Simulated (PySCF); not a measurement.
# C$_{5}$H$_{7}$FO$_{3}$ (SMILES CO/C(F)=C\OC(C)=O): what the fields show

The calculation's input:

```
{"job": {"kind": "uv", "xc": "PBE0", "basis": "def2-SVPD", "nstates": 6, "ntriplets": 2}, "charge": 0, "multiplicity": 1}
C      2.204845     1.258882    -0.516445
O      1.452987     0.471635     0.404259
C      1.384047    -0.830853     0.165737
F      2.556231    -1.416099    -0.188802
C      0.320715    -1.617170     0.313317
O     -0.940488    -1.151134     0.627978
C     -1.444330    -0.108717    -0.068607
C     -2.800310     0.259425     0.463257
O     -0.885429     0.412198    -0.992807
H      2.205386     2.265333    -0.106202
H      3.228332     0.888364    -0.605457
H      1.716250     1.254512    -1.493386
H      0.390801    -2.687983     0.224118
H     -2.786894     0.251763     1.549157
H     -3.085397     1.237316     0.088574
H     -3.524347    -0.478530     0.123900
```

Run with:

```sh
OMP_NUM_THREADS=1 python probes_run.py task.json out
```

Geometry: GFN2-xTB.

Computed with PBE0/def2-SVPD, SCF density, gas phase in PySCF.

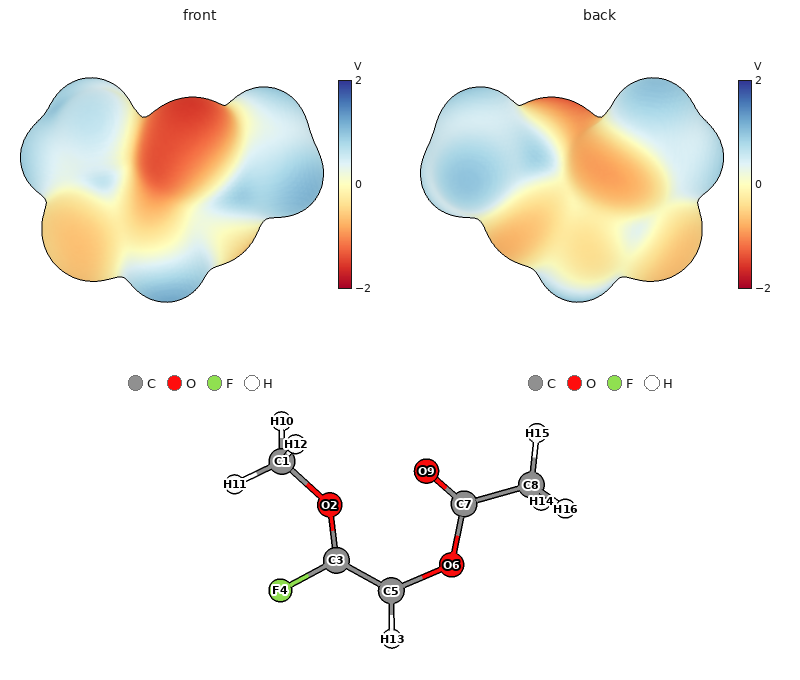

Figure 1. The molecular electrostatic potential painted on the density surface at 0.002 e/bohr³, seen from the front and from behind; red is negative and blue positive. The bare structure is drawn below in the same view.

> Where is the surface potential most negative and most positive?

The most negative region (about −1.5 V) lies over O9, the most positive (about +1.1 V) over H13 and H16. O9 is a likely acceptor of a hydrogen bond.

> How polar is the molecule by this calculation?

Its dipole moment is 1.07 D.

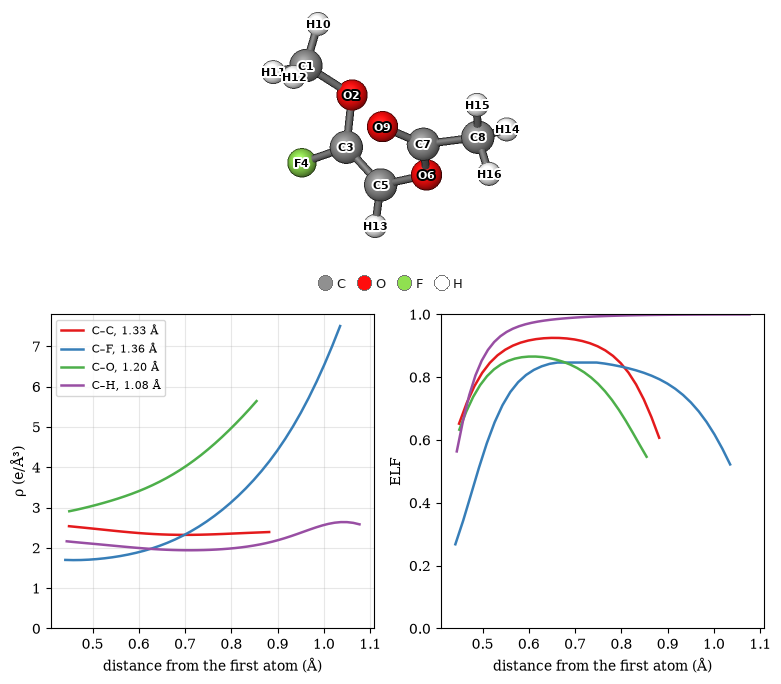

Figure 2. Total electron density and ELF along straight lines between neighbouring atoms. The curves leave out the atomic cores. The structure is drawn too.

> What kind of bonding do the profiles show?

C–C (1.33 Å): the density is about 2.3 e/Å³ at the midpoint; the ELF peaks at about 0.95 between the atoms: a multiple bond.
C–F (1.36 Å): ρ is about 2.2 e/Å³ halfway, with its minimum of 1.7 e/Å³ about 0.5 Å from C; the ELF peaks at about 0.85 between the atoms: a shared but strongly polarised pair.
C–O (1.20 Å): the density is about 3.4 e/Å³ at the midpoint; the ELF peaks at about 0.85 between the atoms; a multiple bond.
C–H (1.08 Å): ρ is about 2.1 e/Å³ halfway; the ELF climbs to about 1 towards the hydrogen, as it does in any bond to H; a covalent bond by its length.

The TDDFT PBE0/def2-SVPD run behind this (16 atoms in its input) took 65 s (wall time) on one thread of Arm Neoverse V1, with a peak memory of 0.96 GiB. The host was shared, so the time is rough.
